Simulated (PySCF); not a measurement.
**Run report: PH$_{3}$O$_{3}$, polarizability calculation**

- system: PH$_{3}$O$_{3}$ (phosphorous acid), SMILES OP(O)O
- method: SVWN5/6-31G*, RKS (PySCF 2.14.0)

The geometry comes from this level: GFN2-xTB.

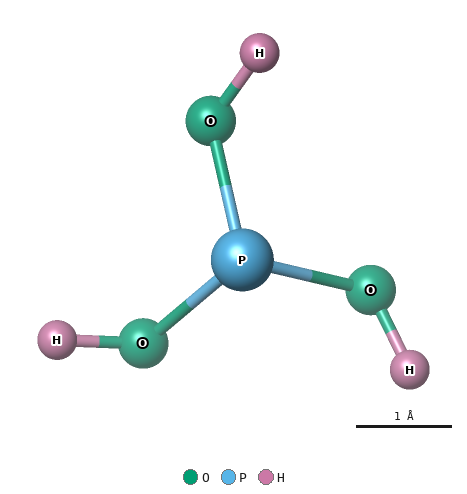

Figure 1. The structure as given in the input (ball-and-stick view, seen on its broad side).

**The input (run.py)**
```python
# phosphorous acid
import numpy
from pyscf import gto, dft
from pyscf.prop.polarizability import rks

mol = gto.M(
    atom='''
O       -0.971810       1.057130      -0.098030
P       -0.342140      -0.447050      -0.030380
O        0.584640      -0.239950       1.297000
O        0.828150      -0.246760      -1.151510
H       -1.711260       1.202700       0.489350
H        1.092000      -1.009990       1.546980
H        0.520420      -0.316080      -2.053410
''',
    basis='6-31g*',
    charge=0,
    verbose=3,
    max_memory=1860,
    spin=0,
)

mf = dft.RKS(mol)
mf.xc = 'svwn'
mf.grids.level = 0
mf.conv_tol = 1e-10
mf.kernel()
if not mf.converged:
    mf = mf.newton().run(mf.mo_coeff, mf.mo_occ)

e_tot = mf.e_tot
print(f'total energy: {e_tot:.8f} hartree')
pol = rks.Polarizability(mf)
alpha = pol.polarizability()
print('isotropic polarizability %.4f bohr^3' % (numpy.trace(alpha) / 3))
alpha_w = pol.polarizability_with_freq(freq=0.0774)
```

Run on 1 thread of Intel Xeon @ 2.50GHz (Skylake/Cascade Lake), 189 GiB of memory available, shared host.

Launched with:
```bash
OMP_NUM_THREADS=1 python run.py
```

**Output**
```
converged SCF energy = -566.001141715213
total energy: -566.00114172 hartree
isotropic polarizability 31.6770 bohr^3
```

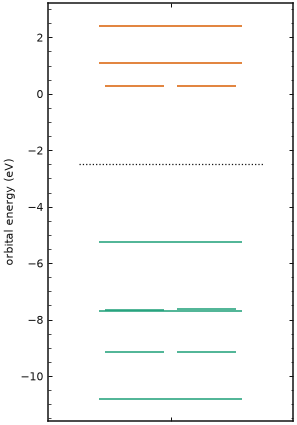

Figure 2. Orbital energies near the frontier; the dotted line parts filled from empty levels, and levels within 0.02 eV of each other stand side by side. Highest filled −5.25 eV, lowest empty 0.27 eV, 5.52 eV apart.

**Results in brief**

- outcome: converged
- total energy: −566.001142 hartree
- basis functions: 66
- HOMO: −5.25 eV
- LUMO: 0.27 eV
- dipole moment: 1.57 D
- wall time: 23 s
- peak memory: 0.14 GiB
